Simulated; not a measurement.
## NaP3 (built on the sites of a database entry of NaN3), mode at q = (-0.5, -0.5, -0.5) of 216.8i cm⁻¹, pattern of space group no. 166: energy from the parent against largest atomic shift, fitted and tested on a withheld row

System: NaP3 (built on the sites of a database entry of NaN3), mode at q = (-0.5, -0.5, -0.5) of 216.8i cm⁻¹, pattern of space group no. 166, 2 Na and 6 P in the cell. Cell as run: a = 5.597, b = 5.597, c = 5.597 Å, angles 90.0, 60.0, 60.0°, 8 atoms. From the study “What NaP3 (built on the sites of a database entry of NaN3) distorts into”.

Method: DFT PBEsol, scalar-relativistic, plane waves, PAW. Settings shared by all rows: cutoff 420 eV, Methfessel-Paxton occupations, smearing width 0.2 eV. Each path keeps the symmetry of its pattern, so a lower phase may lie along a pattern not tried. The starting cell was built on a prototype and not taken from a measurement, so the phase need not exist.

The table, with one value held back:

```tsv
largest atomic shift (Å)	energy from the parent (meV/atom)
0	0.0
0.04	-2.7
0.08	-11.4
0.14	-37.0
0.22	-84.1
0.32	?
0.45	-191.5
0.6	-139.0
```

Q: Choose a law, fit it, and give the withheld energy from the parent (largest atomic shift = 0.32 Å).

**Law.** Measured from the parent, where it is zero, the energy is expanded in even powers of the amplitude, as for a mode whose two signs are alike. In symbols, E = c2 u² + c4 u⁴ + c6 u⁶, with energy from the parent in meV/atom.

**Fit.** Least squares on 6 rows gives c2 = -2023.17, c4 = 6313.31 and c6 = -4905.24.

```tsv
largest atomic shift (Å)	computed	fit	computed − fit
0.04	-2.7	-3.22	0.52
0.08	-11.4	-12.69	1.29
0.14	-37.0	-37.27	0.27
0.22	-84.1	-83.69	-0.41
0.45	-191.5	-191.54	0.04
0.6	-139.0	-139.00	0.00
```

The quadratic term is negative, so the parent is unstable along this mode; the fit's minimum lies at u = 0.462 Å, 192 meV/atom down.

**Prediction.** At largest atomic shift = 0.32 Å the law predicts -146.24 meV/atom. The computed value is -143.9 meV/atom, 2.34 above the prediction (1.6 % of it). The row lies between fitted rows, so this is an interpolation. The miss is 3.9 times the rms residual of the fit, 0.60.

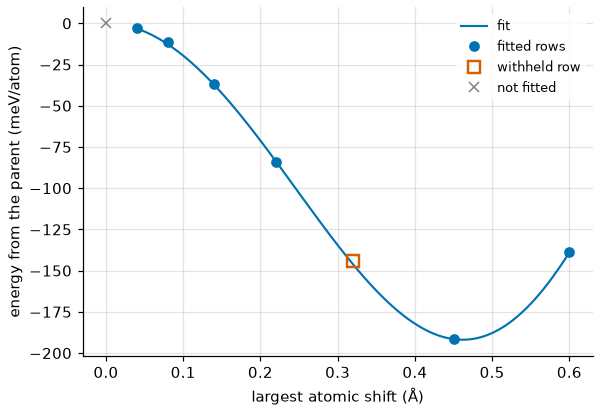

The rows, the fitted law and the withheld row.

Wall times in the study that this comes from, which may hold more runs than are used here (PBEsol, NaP3, cutoff 420 eV), all on 8 threads of Arm Neoverse V2, shared host:

| run | atoms | k-mesh | q-mesh | runs | wall time |
| --- | --- | --- | --- | --- | --- |
| SCF | 4 | 6×6×6 | – | 1 | 0.29 s |
| cell relaxation | 4 | 6×6×6 | – | 1 | 1.6 s |
| cell relaxation | 4 | 10×10×10 | – | 1 | 1.5 s |
| cell relaxation | 4 | 12×12×12 | – | 1 | 2 s |
| SCF | 4 | 12×12×12 | – | 1 | 0.75 s |
| DFPT phonons | 4 | 12×12×12 | – | 1 | 15 s |
| DFPT phonons | 4 | 12×12×12 | 4×4×4 | 1 | 6 min |
| SCF | 16 | 10×6×4 | – | 9 | 7.5 to 11 s each |
| cell relaxation | 16 | 10×6×4 | – | 1 | 5.6 min |
| SCF | 8 | 10×10×10 | – | 16 | 1.3 to 3 s each |
| cell relaxation | 8 | 10×10×10 | – | 2 | 6.5 to 24 s each |
| DFPT phonons | 8 | 10×10×10 | – | 1 | 2.8 min |

[Logs are printed without paths, hosts, clocks, repeated set-up lines and the standing remarks that a program may print on its own settings, such as how far it seeks lower states.]

[Hosts, paths, dates, database ids (printed as entryN), source tags and the programs' standing remarks are cut or masked in the printed files.]
